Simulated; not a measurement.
# Co2Sn: a trial structure relaxed, part 3 of 4

The task: take a trial cell of Co2Sn to zero force and stress.

DFT PBE, scalar-relativistic, plane waves, PAW. The steps go on from the part before.

## (4) Relaxation on the finer mesh

The end of the coarse run is made exact in the group found at a tolerance of 0.06 Å and reduced to its primitive cell.

Input file input.yaml:

```yaml
crystal:
  lattice:
    - [4.7179701983, 0.0, 0.0]
    - [-2.3589850991, 4.085882046, 0.0]
    - [0.0, 0.0, 8.1322416344]
  atoms:
    - { symbol: Co, position: [0.5, 0.0, 0.5], spin: 1.67 }
    - { symbol: Co, position: [0.0, 0.5, 0.5], spin: 1.67 }
    - { symbol: Co, position: [0.5, 0.5, 0.5], spin: 1.67 }
    - { symbol: Co, position: [0.0, 0.0, 0.5], spin: 1.67 }
    - { symbol: Sn, position: [0.0, 0.0, 0.2059660175] }
    - { symbol: Sn, position: [0.0, 0.0, 0.7940339825] }
basis:
  ecutwfc: 420
kpoints:
  mp_grid: { grid: [12, 12, 6] }
hamiltonian:
  xc: pbe
scf:
  occupations: { method: gaussian, width: 0.1 }
output:
  forces: true
  stress: true
  eigenvalues: true
  populations: true
  write_density: true
  write_potential: true
  elf: true
  volumetric_format: npy
magnetization:
  spin_polarized: true
relax:
  adjacent_minimum: "off"
  f_tol: 0.01
  max_steps: 80
  cell: { stress_tol: 0.05 }
```

Started as:

```
$ dft run input.yaml --threads 1 --pin off --max-ram 2560MiB --backend cpu --events-out ev --progress --plain --runs-dir out
```

What it wrote:

```text
Warning: RAYON_NUM_THREADS=1 ignored (pool sized by the plan → 1); use --threads N
Engine: dft, aarch64-unknown-linux-gnu
Pseudopotentials: kind: paw
Pseudopotential: Co, paw, valence charge 17, recommended cutoff 420 eV (normal), Co.paw
Pseudopotential: Sn, paw, valence charge 14, recommended cutoff 420 eV (normal), Sn.paw
Functional definition: PBE
  parameter kappa = 0.804
  parameter beta = 0.06672455060314922
  exchange = pbe_x(kappa = kappa, mu = beta*pi^2/3)
  correlation = pbe_c(beta = beta)
Crystal: 6 atoms, lattice volume = 156.766 Å³
Basis set: ecut = 420 eV, 3057 PW (Γ), exchange–correlation on 64×64×120 points (8 copies of the dense FFT grid, shifted against one another)
Bands: 62, of which v1, the nominal top of the filled ones, is band 48 counted from 1 (47 counted from 0)
Symmetry: 24 space group operations
Space group: P6/mmm (ITA 191), of the structure as read, at distance tolerance 5.4e-5 Å
Magnetic group: BNS 191.233 (UNI 1463), of the structure as read, at distance tolerance 5.4e-5 Å
k-points: 76 of 864
Non-local potential: Co, projectors of the file, l = 0: 3, l = 1: 2, l = 2: 3, l = 3: 1
Non-local potential: Sn, projectors of the file, l = 0: 2, l = 1: 2, l = 2: 2, l = 3: 2
PAW form: soft (Blöchl's): semilocal exchange-correlation on the pseudo side does not see the compensation charge
PAW one-centre angular grid: Co, 590 points (default); XC on 64 Gauss nodes
PAW one-centre angular grid: Sn, 590 points (default); XC on 64 Gauss nodes
Initial density: superposition of atomic densities (chi_scale 0.1, normalization cell)
Starting moments: Σ|m| = 6.68 μB on 4 of 6 sites
Initial wavefunctions: pseudopotential atomic-orbital guess
Functional: x = pbe(κ = 0.804, μ = 0.2195149727645171), c = pbe(β = 0.06672455060314922)
SCF iter   1: F=—  HF=-32546.022507 eV  |F-HF|=—  |Δ(HF+E_count)|=         —  Δρ=2.72e-2 (↑2.51e-2 ↓2.72e-2)  dr2=2.01e1  dr2_m=3.22e-1  M=5.622 μB ∫|m|=6.518 μB  β_m=0.30  ethr=3.10e-3  ⟨swp⟩=6.7  Hψ=37955  notcnv=0  defer=79
Mixer restart at iter 1: flushing history
preconditioner: auto → none  [metal: Δε(μ)=0.001 eV  Ē_g=11.577 eV  σ=0.100 eV  W_gap=0.01  n_scr=36 (ndim 8)  ℏωp=23.7 eV  f_vac=0.210  D(μ)=10.63/eV (n_scr^D=122)  sad-step TF]
SCF iter   2: F=—  HF=-32547.812218 eV  |F-HF|=—  |Δ(HF+E_count)|=    1.79e0  Δρ=2.54e-2 (↑1.95e-2 ↓2.54e-2)  dr2=1.84e1  dr2_m=1.85e-1  M=5.402 μB ∫|m|=6.429 μB  β_m=0.23  ethr=3.10e-3  ⟨swp⟩=2.0  Hψ=12035  notcnv=0  defer=841
SCF iter   3: F=—  HF=-32550.231854 eV  |F-HF|=—  |Δ(HF+E_count)|=    2.42e0  Δρ=5.27e-2 (↑4.61e-2 ↓5.27e-2)  dr2=1.31e1  dr2_m=2.12e-1  M=5.970 μB ∫|m|=6.597 μB  β_m=0.39  ethr=3.10e-3  ⟨swp⟩=4.2  Hψ=19126  notcnv=0  defer=848
SCF iter   4: F=—  HF=-32548.420664 eV  |F-HF|=—  |Δ(HF+E_count)|=    1.81e0  Δρ=8.17e-3 (↑8.17e-3 ↓7.38e-3)  dr2=2.14e-1  dr2_m=3.27e-2  M=5.553 μB ∫|m|=6.436 μB  β_m=0.38  ethr=3.10e-3  ⟨swp⟩=2.7  Hψ=16595  notcnv=0  defer=757
SCF iter   5: F=—  HF=-32548.361188 eV  |F-HF|=—  |Δ(HF+E_count)|=         —  Δρ=1.38e-2 (↑2.90e-3 ↓1.38e-2)  dr2=2.06e-1  dr2_m=7.64e-2  M=5.724 μB ∫|m|=6.627 μB  β_m=0.38  ethr=2.23e-4  ⟨swp⟩=2.2  Hψ=15555  notcnv=0  defer=826
Mixer restart at iter 5: flushing history
SCF iter   6: F=—  HF=-32548.489713 eV  |F-HF|=—  |Δ(HF+E_count)|=   1.29e-1  Δρ=9.70e-3 (↑9.70e-3 ↓7.77e-3)  dr2=5.31e-1  dr2_m=9.42e-3  M=5.626 μB ∫|m|=6.496 μB  β_m=0.30  ethr=2.14e-4  ⟨swp⟩=2.1  Hψ=13779  notcnv=0  defer=826
SCF iter   7: F=—  HF=-32548.413456 eV  |F-HF|=—  |Δ(HF+E_count)|=   7.63e-2  Δρ=8.86e-3 (↑2.51e-3 ↓8.86e-3)  dr2=1.03e-1  dr2_m=4.00e-2  M=5.772 μB ∫|m|=6.664 μB  β_m=0.19  ethr=2.14e-4  ⟨swp⟩=2.0  Hψ=14538  notcnv=0  defer=805
SCF iter   8: F=—  HF=-32548.444376 eV  |F-HF|=—  |Δ(HF+E_count)|=   3.09e-2  Δρ=6.64e-3 (↑2.01e-3 ↓6.64e-3)  dr2=5.85e-2  dr2_m=1.88e-2  M=5.736 μB ∫|m|=6.617 μB  β_m=0.12  ethr=1.07e-4  ⟨swp⟩=2.0  Hψ=12390  notcnv=0  defer=830
SCF iter   9: F=—  HF=-32548.454136 eV  |F-HF|=—  |Δ(HF+E_count)|=   9.76e-3  Δρ=2.83e-3 (↑1.63e-3 ↓2.83e-3)  dr2=1.99e-3  dr2_m=6.84e-3  M=5.771 μB ∫|m|=6.648 μB  β_m=0.26  ethr=6.09e-5  ⟨swp⟩=2.0  Hψ=12579  notcnv=0  defer=796
SCF iter  10: F=—  HF=-32548.461873 eV  |F-HF|=—  |Δ(HF+E_count)|=   7.74e-3  Δρ=5.77e-4 (↑5.50e-4 ↓5.77e-4)  dr2=6.26e-4  dr2_m=2.44e-4  M=5.808 μB ∫|m|=6.681 μB  β_m=0.35  ethr=2.07e-6  ⟨swp⟩=2.0  Hψ=16683  notcnv=0  defer=796
SCF iter  11: F=—  HF=-32548.461387 eV  |F-HF|=—  |Δ(HF+E_count)|=   4.86e-4  Δρ=1.99e-4 (↑1.99e-4 ↓1.63e-4)  dr2=4.07e-5  dr2_m=2.90e-5  M=5.808 μB ∫|m|=6.681 μB  β_m=0.49  ethr=6.52e-7  ⟨swp⟩=2.0  Hψ=13274  notcnv=0  defer=796
SCF iter  12: F=—  HF=-32548.461397 eV  |F-HF|=—  |Δ(HF+E_count)|=   9.88e-6  Δρ=1.26e-4 (↑1.26e-4 ↓9.97e-5)  dr2=6.06e-5  dr2_m=1.44e-6  M=5.809 μB ∫|m|=6.682 μB  β_m=0.74  ethr=4.24e-8  ⟨swp⟩=2.0  Hψ=12936  notcnv=0  defer=796
SCF iter  13: F=—  HF=-32548.461416 eV  |F-HF|=—  |Δ(HF+E_count)|=   1.94e-5  Δρ=3.26e-5 (↑3.26e-5 ↓2.79e-5)  dr2=3.31e-6  dr2_m=1.55e-7  M=5.810 μB ∫|m|=6.683 μB  β_m=0.69  ethr=4.24e-8  ⟨swp⟩=2.0  Hψ=11918  notcnv=0  defer=796
SCF iter  14: F=—  HF=-32548.461417 eV  |F-HF|=—  |Δ(HF+E_count)|=   1.16e-6  Δρ=4.19e-5 (↑4.19e-5 ↓2.63e-5)  dr2=4.38e-6  dr2_m=1.69e-7  M=5.810 μB ∫|m|=6.683 μB  β_m=0.69  ethr=3.45e-9  ⟨swp⟩=2.0  Hψ=16763  notcnv=0  defer=796
SCF iter  15: F=—  HF=-32548.461416 eV  |F-HF|=—  |Δ(HF+E_count)|=   1.16e-6  Δρ=4.18e-6 (↑4.18e-6 ↓4.11e-6)  dr2=7.50e-8  dr2_m=8.86e-9  M=5.811 μB ∫|m|=6.683 μB  β_m=0.82  ethr=3.45e-9  ⟨swp⟩=2.7  Hψ=16792  notcnv=0  defer=796
SCF iter  16: F=—  HF=-32548.461416 eV  |F-HF|=—  |Δ(HF+E_count)|=   4.79e-8  Δρ=3.26e-6 (↑1.97e-6 ↓3.26e-6)  dr2=4.44e-8  dr2_m=3.46e-9  M=5.811 μB ∫|m|=6.683 μB  β_m=0.77  ethr=7.81e-11  ⟨swp⟩=2.0  Hψ=12711  notcnv=0  defer=796
SCF iter  17: F=-32548.461416 eV  HF=-32548.461416 eV  |F-HF|=1.83e-9  |Δ(HF+E_count)|=   5.75e-9  Δρ=1.19e-6 (↑3.27e-7 ↓1.19e-6)  dr2=2.40e-9  dr2_m=6.40e-10  M=5.811 μB ∫|m|=6.683 μB  ethr=4.62e-11  ⟨swp⟩=14.0  Hψ=61981  notcnv=0
SCF 1 converged in 17 iterations: F = -32548.461416 eV  dr2 = 2.40e-9
relax step   1: F+E_penalty+E_count = -32548.46141614 eV  Δ(F+E_penalty+E_count) = +0.000e0 eV  max|allowed force component| = 9.375e-2 eV/Å  Δτ_max = 0.0000 Å  P = -0.463 GPa  Ω = 156.766 Å³  (17 SCF iters, dr2 threshold 1.00e-7 eV, accepted)
[... 19 lines left out ...]
relax step   2: F+E_penalty+E_count = -32548.46608202 eV  Δ(F+E_penalty+E_count) = -4.666e-3 eV  max|allowed force component| = 2.711e-2 eV/Å  Δτ_max = 0.0193 Å  P = -0.082 GPa  Ω = 154.616 Å³  energy of the carried Pulay correction = +8.703e-4 eV  (11 SCF iters, dr2 threshold 6.00e-7 eV, accepted)
[... 14 lines left out ...]
relax step   3: F+E_penalty+E_count = -32548.46612040 eV  Δ(F+E_penalty+E_count) = -3.837e-5 eV  max|allowed force component| = 1.597e-2 eV/Å  Δτ_max = 0.0056 Å  P = -0.001 GPa  Ω = 154.671 Å³  energy of the carried Pulay correction = +8.480e-4 eV  (10 SCF iters, dr2 threshold 4.59e-8 eV, accepted)
[... 15 lines left out ...]
relax step   4: F+E_penalty+E_count = -32548.46618879 eV  Δ(F+E_penalty+E_count) = -6.840e-5 eV  max|allowed force component| = 1.263e-3 eV/Å  Δτ_max = 0.0024 Å  P = -0.010 GPa  Ω = 154.578 Å³  energy of the carried Pulay correction = +8.862e-4 eV  (11 SCF iters, dr2 threshold 1.59e-8 eV, accepted)
[... 19 lines left out ...]
relax step   5: F+E_penalty+E_count = -32548.46532797 eV  Δ(F+E_penalty+E_count) = +8.608e-4 eV  max|allowed force component| = 1.769e-3 eV/Å  Δτ_max = 0.0000 Å  P = -0.014 GPa  Ω = 154.578 Å³  stress off target by 2.45e-2 GPa  SCF on the basis re-selected at this cell (its energy is not comparable with the rows above)  (14 SCF iters)
basis re-selected at this cell: Δ(F+E_penalty+E_count) = +8.608e-4 eV, ΔP = -0.004 GPa vs the last step (what re-selecting the basis moved, of the pressure what is left beyond the Pulay correction that the steps carried, after the strain that the cell walked since its last selection, with what the two solves' SCF thresholds leave and, on support functions, any second-order correction that the steps lacked; it is no measure of the basis error at this ecutwfc). The dense FFT grid was sized anew with the basis: this SCF ran on 32×32×54 points, the steps before it on 32×32×60, so part of this shift can come from that change (see relax.cell in the input reference). This SCF's stress stands 2.45e-2 GPa from its target on what of the cell is left free (relax.cell.stress_tol is 5.00e-2 GPa) and its largest allowed force component is 1.77e-3 eV/Å (relax.f_tol is 1.00e-2 eV/Å): within both
SCF converged after 14 iterations
Magnetization: 5.7700 μB (50.8850 up, 45.1150 down)
Absolute magnetization: 6.6347 μB (∫|ρ↑−ρ↓|, with the PAW one-centre terms)
Spin contamination: 0.2615 ħ² per cell (⟨S²⟩ above its minimum at these occupations)
Per-site moments (μB) at R_I (Å): [(1.667000500262203, 0.9721670746008343), (1.6670005002622024, 0.9721670746008342), (1.6670005002622015, 0.9721670746008343), (1.0880270162437555, 0.9721670746008342), (-0.024326465953652517, 0.9810195687421235), (-0.024326465953652985, 0.981019568742124)]
Free energy (F): -32548.465328 eV
Harris-Foulkes:  -32548.465328 eV  (|F-HF|=3.27e-11)
Internal energy: -32548.433850 eV  (E = F + TS)
E sigma→0 (E₀):  -32548.449589 eV
Entropy (-TS):   -0.031478 eV (-5.246 meV/atom)
Fermi energy:    7.636321 eV
--- Per-component energies (eV) ---
  E_band       = -1970.325511
  E_kinetic    = 2184.094406
  E_local      = -29022.082889  (includes V_loc(G=0)·N_el)
  E_nonlocal   = 1759.505819
  E_hartree    = 13393.374968
  E_xc         = -1396.034760
  E_vxc        = -1005.225520  (∫ρ·V_xc dr)
  E_paw        = -14337.284817  (= ΣΔE_a)
  E_vpaw       = -2673.368279  (= ΣTr[D̂ρ^β])
  E_aug_tail   = 0.000297  (compensation charges beyond the density's cutoff)
  E_ewald      = -5130.006874
  E_smearing   = -0.031478  (= −TS)
  E_closure    = 0.000000  (closes the sum)
  Σ components = -32548.465328   (vs F -32548.465328, Δ=0.00e0)
--- Forces (eV/Å), atoms counted from 1 ---
  atom   1  Co    -0.00000000     0.00000000     0.00000000
  atom   2  Co     0.00000000    -0.00000000     0.00000000
  atom   3  Co     0.00000000    -0.00000000     0.00000000
  atom   4  Co     0.00000000     0.00000000     0.00000000
  atom   5  Sn     0.00000000     0.00000000    -0.00176938
  atom   6  Sn    -0.00000000    -0.00000000     0.00176938
  max |Σ_I F_I| component: 1.17e-28 eV/Å
--- Stress (GPa, compression-positive) ---
       -0.024464       0.000000      -0.000000
        0.000000      -0.024464       0.000000
       -0.000000       0.000000       0.006072
  P = ⅓ Tr σ = -0.0143 GPa (-0.143 kbar)
--- Band table (eV; the first three rows and the last of 152) ---
  k-point 0 ↑: bands = ["-88.3192", "-88.2624", "-88.2624", "-87.9674", "-51.7978", "-51.7752", "-51.7752", "-51.5430", "-51.4814", "-51.4320", "-51.4320", "-51.4311", "-51.4311", "-51.3567", "-51.1540", "-51.1540", "-13.9868", "-13.9821", "-13.9821", "-13.9790", "-13.9790", "-13.9112", "-13.9112", "-13.8845", "-13.8845", "-13.8737", "-0.9604", "0.8714", "1.8262", "2.9972", "3.0780", "3.0780", "3.7062", "3.7062", "4.0670", "4.3694", "5.2961", "5.2961", "5.8928", "5.9500", "6.1242", "6.1242", "6.4535", "6.4535", "6.4932", "6.4932", "7.5317", "7.6765", "7.6765", "7.7876", "7.7876", "8.6559", "9.8734", "10.4143", "10.4143", "10.6908", "11.2312", "11.2312", "11.7699", "12.2159", "13.7530", "13.7530"]
[... 3 lines left out ...]
--- Relaxed structure (4 steps of the walk, 4 accepted, 1 SCFs on fresh bases) ---
  F+E_penalty+E_count = -32548.46532797 eV   max|allowed force component| = 1.769e-3 eV/Å   (the final SCF, on the basis selected at the relaxed cell)
  cell:  # Å, volume = 154.5776 Å³
    - [4.713537331397985, -2.884037824046081e-11, 6.968826996780912e-30]
    - [-2.3567686656740157, 4.082043070691386, -9.860439278777497e-19]
    - [3.872924811842007e-33, -1.9625499202629662e-18, 8.033819981850764]
  atoms:
    - { symbol: Co, position: [0.49999999999999994, 3.083420100236284e-28, 0.5] }
    - { symbol: Co, position: [2.787576971244896e-17, 0.49999999999999994, 0.5] }
    - { symbol: Co, position: [0.5, 0.5, 0.5] }
    - { symbol: Co, position: [0.0, 0.0, 0.5] }
    - { symbol: Sn, position: [-3.670360726237772e-20, -7.340721452553338e-20, 0.20397279713394992] }
    - { symbol: Sn, position: [3.670360726237771e-20, 7.34072145255334e-20, 0.7960272028660502] }
--- Löwdin populations: 6 sites ---
  site symbol       q [e]    m [muB]
     0     Co     16.7223     1.6755
     1     Co     16.7223     1.6755
     2     Co     16.7223     1.6755
     3     Co     16.8406     1.0916
     4     Sn     14.0973    -0.0898
     5     Sn     14.0973    -0.0898
  spilling = 0.008312 (of n_electrons = 96.000000)
```

Wall time 13 min (1 thread of Arm Neoverse V1, shared host); peak memory 1.2 GiB.

The steps of the relaxation:

| step | E - E(step 1) (eV/cell) | largest force component (eV/Å) | pressure (GPa) | volume (Å³) |
| --- | --- | --- | --- | --- |
| 1 | 0.0000 | 0.0938 | -0.46 | 156.77 |
| 2 | -0.0047 | 0.0271 | -0.08 | 154.62 |
| 3 | -0.0047 | 0.0160 | 0.00 | 154.67 |
| 4 | -0.0048 | 0.0013 | -0.01 | 154.58 |
| 5 | -0.0039 | 0.0018 | -0.01 | 154.58 |

Step 1 is the start. Step 5 repeats the geometry before it on a plane-wave basis chosen anew for that cell, so its energy need not be comparable with the rows above.

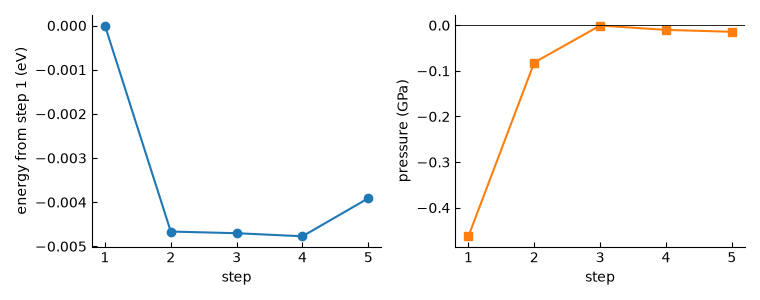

Energy and pressure along the relaxation.

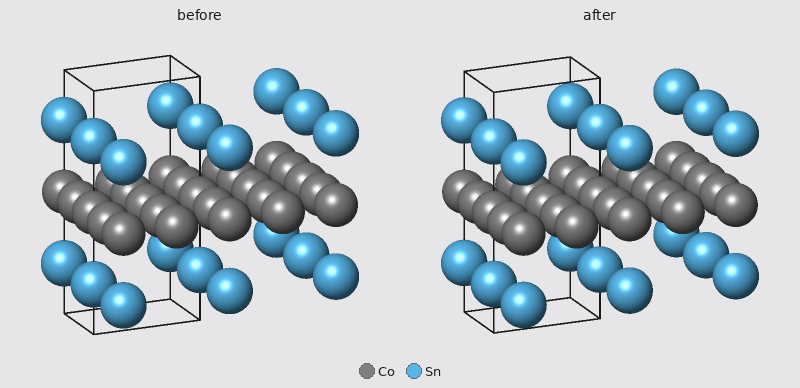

Before and after, at one scale.

|  | before | after | change |
| --- | --- | --- | --- |
| a (Å) | 4.718 | 4.714 | -0.1 % |
| b (Å) | 4.718 | 4.714 | -0.1 % |
| c (Å) | 8.132 | 8.034 | -1.2 % |
| volume (Å³/atom) | 26.13 | 25.76 | -1.4 % |
| shortest distance (Å) | 2.359 | 2.357 | -0.1 % |
| space group (0.01 Å) | P6/mmm | P6/mmm | same |

Forces and stress were held to the start's 24 operations: a distortion of lower symmetry was not tested.

By site:

```
atom  moment in the atom's sphere (μB)  Löwdin electrons
 Co1                              1.67             16.72
 Co2                              1.67             16.72
 Co3                              1.67             16.72
 Co4                              1.09             16.84
 Sn5                             -0.02             14.10
 Sn6                             -0.02             14.10
```

The Löwdin counts miss 0.80 of the 96 electrons, which the atomic orbitals do not span, so they are no charges.

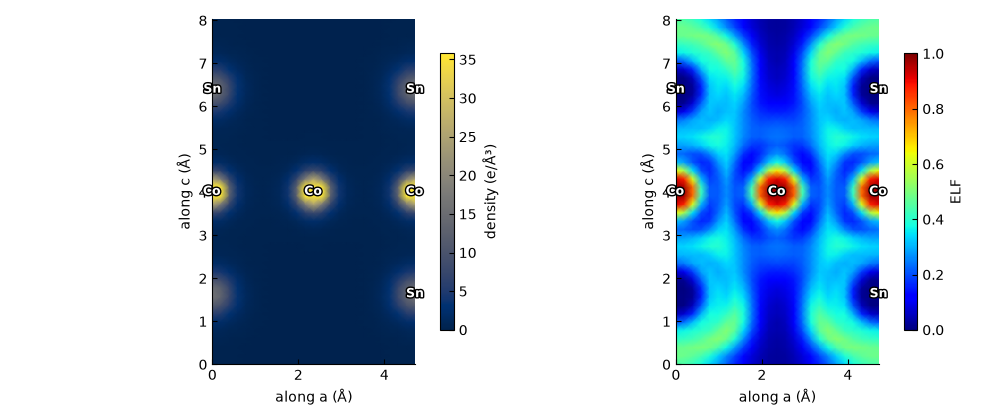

Density (left) and ELF (right) in a lattice plane of the grid's cell (edges 4.71 and 8.03 Å, at 0.000 of the third edge), which holds Co and Sn. Only atoms in the plane are labelled; the density scale stops at 35.78 e/Å³. Both are smooth fields of the valence electrons: close to the nuclei they are not physical.

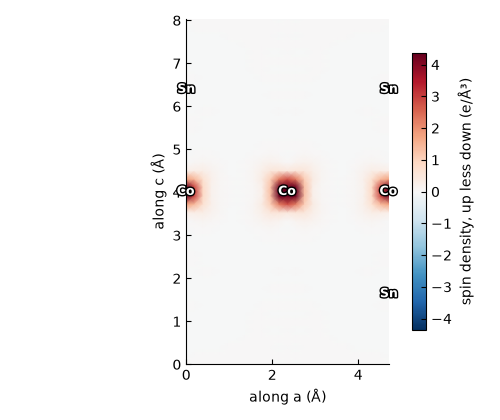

Spin density in a lattice plane of the grid's cell (edges 4.71 and 8.03 Å, at 0.000 of the third edge), which holds Co and Sn.

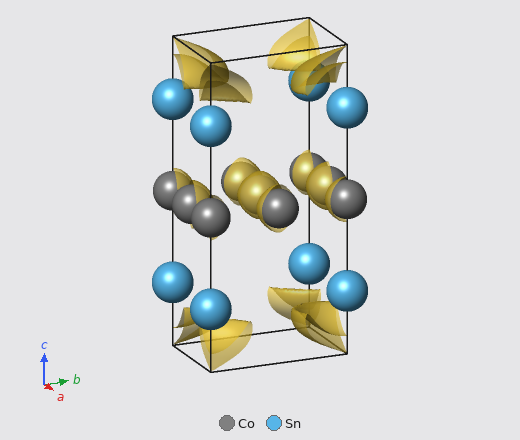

Surface of ELF = 0.45, drawn in one cell.

Outside the cores ELF peaks at 0.51 beside Sn, off the lines to its neighbours, 1.4 Å from Sn.

[end of part 3 of 4]
